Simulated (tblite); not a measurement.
# Run report: C4H5N2O, frequency calculation

C4H5N2O, multiplicity 2, SMILES C[N]C(=O)CC#N, computed with GFN2-xTB harmonic vibrations, gas phase (tblite 0.8.0).

It belongs to a series of runs on one base structure; here: H removed from N.

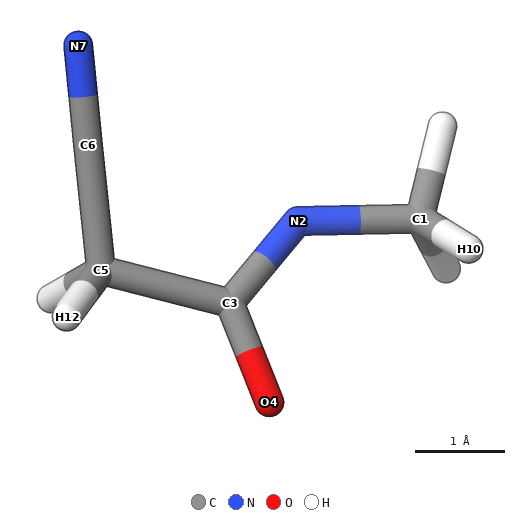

**Figure 1.** The input geometry (stick view, seen at a tilt; atoms are numbered from 1 in the order of the input). Bond lengths as drawn: C–C 1.44 to 1.52 Å, C–H 1.09 to 1.10 Å, C–N 1.14 to 1.40 Å and C–O 1.23 Å.

**The input**
```
{"job": {"kind": "ir", "xc": "GFN2-xTB", "basis": "xTB"}, "charge": 0, "multiplicity": 2}
C      1.968034     0.519798    -0.102460
N      0.600856     0.234113    -0.144422
C     -0.091761    -0.696610     0.456526
O      0.485397    -1.610710     1.047233
C     -1.601951    -0.619894     0.294495
C     -2.021633     0.730831     0.032845
N     -2.350851     1.807267    -0.164112
H      2.543603    -0.164629    -0.736598
H      2.076803     1.523705    -0.526998
H      2.368149     0.532283     0.917215
H     -1.898277    -1.262737    -0.540128
H     -2.077171    -0.994103     1.205097
```

The first line tells a small driver script what to run in tblite; the rest is the geometry in Å.

Run as:
```bash
OMP_NUM_THREADS=1 python <driver script> task.json out
```

**Output**
```
mode    cm-1     km/mol
  1      -2.6     11.36
  2      80.1     10.95
  3     101.8     11.33
  4     156.8      7.46
  5     221.7     35.42
  6     352.5      1.87
  7     369.1      3.23
  8     434.5      2.75
  9     461.6     28.31
 10     601.6     10.12
 11     812.1     12.05
 12     876.8     23.92
 13    1004.8      6.41
 14    1023.9     15.39
 15    1034.0      5.93
 16    1087.5      5.58
 17    1137.6    132.68
 18    1244.4     22.46
 19    1342.5     21.29
 20    1378.7     30.63
 21    1385.8     19.98
 22    1410.0     32.77
 23    1475.9     60.17
 24    1546.7    201.94
 25    2409.3    143.81
 26    2905.9      4.62
 27    2924.3     12.07
 28    2940.3      3.39
 29    2952.6      1.00
 30    2976.7      0.46
```

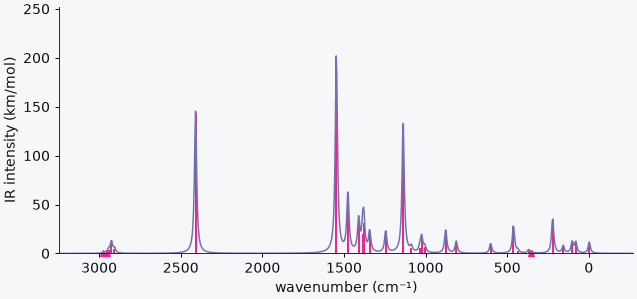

**Figure 2.** Harmonic infrared spectrum, unscaled: sticks (degenerate modes added up, dark ones marked on the axis) with a Lorentzian envelope of 16 cm⁻¹ full width, scaled to the tallest stick. 30 modes from 3i to 2977 cm⁻¹, none imaginary beyond the noise of the force constants (under 8i cm⁻¹). The strongest line is at 1547 cm⁻¹ (202 km/mol).

**Key numbers**

| quantity | value |
| --- | --- |
| outcome | converged |
| total energy | −568.9617 eV |
| zero-point energy | 52.3930 kcal/mol |
| hardware | 1 CPU thread, shared host |
| peak memory | 0.17 GiB |

The GFN2-xTB harmonic vibrations run behind this (12 atoms in its input) needed 0.28 s (wall time) on one thread of Arm Neoverse V1. The machine was shared with other jobs.
